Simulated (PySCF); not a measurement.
```xyz
16

N    -1.4562    1.2455    0.6713
Si   -1.6033   -0.0916   -0.4048
O    -3.1493   -0.5602   -0.4942
O    -0.6921   -1.2826    0.2287
Si    0.7445   -1.6782    0.8344
O     1.8067   -0.4649    0.6569
Si    2.3527    0.9011   -0.0065
H    -0.5340    1.4805    0.9994
H    -1.9775    2.0841    0.4749
H    -1.2549    0.0731   -1.8067
H    -3.6105   -0.8639    0.2838
H     0.6049   -1.8592    2.2721
H     1.2313   -2.8026    0.0500
H     3.8064    0.7730    0.0460
H     1.8477    1.0407   -1.3726
H     1.8760    2.0141    0.8234
```

Geometry: GFN2-xTB.

The calculation used PySCF 2.14.0, CAM-B3LYP/def2-SVPD, SCF density, gas phase.

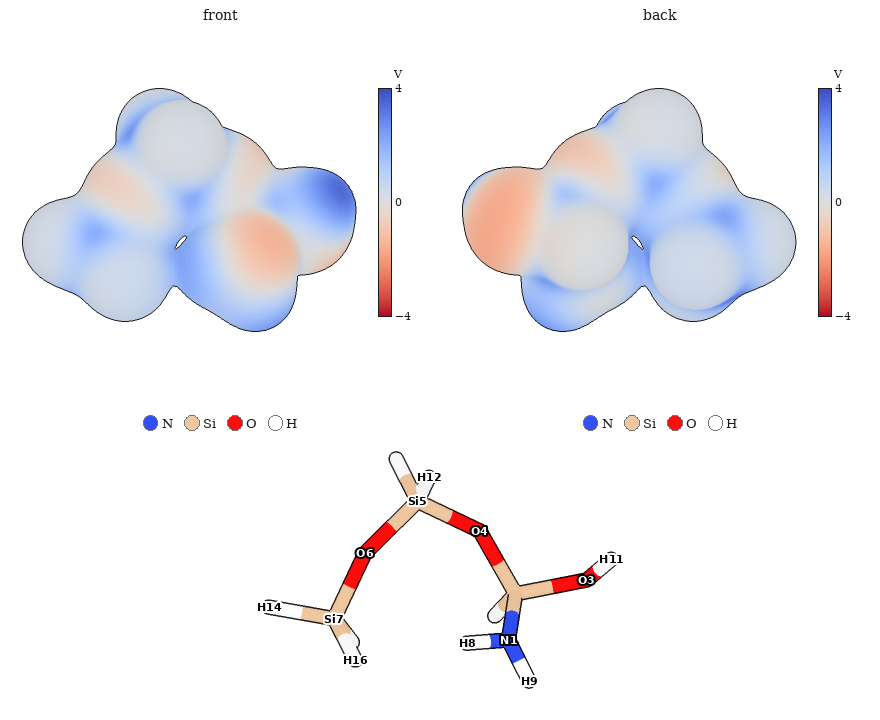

H₉NO₃Si₃. The molecular electrostatic potential painted on the density surface at 0.004 e/bohr³, seen from the front and from behind; red is negative and blue positive. The bare structure is drawn below in the same view.

Q: Describe the electrostatic potential map.

A: The most negative region (about −1.6 V) lies over O3, the most positive (about +3.1 V) over H11. O3 is a likely acceptor of a hydrogen bond.

Time and hardware: the TDDFT CAM-B3LYP/def2-SVPD run behind this (16 atoms in its input) took 2.1 min on one thread of Arm Neoverse N1, with a peak memory of 1 GiB. The host was shared, so the time is rough.
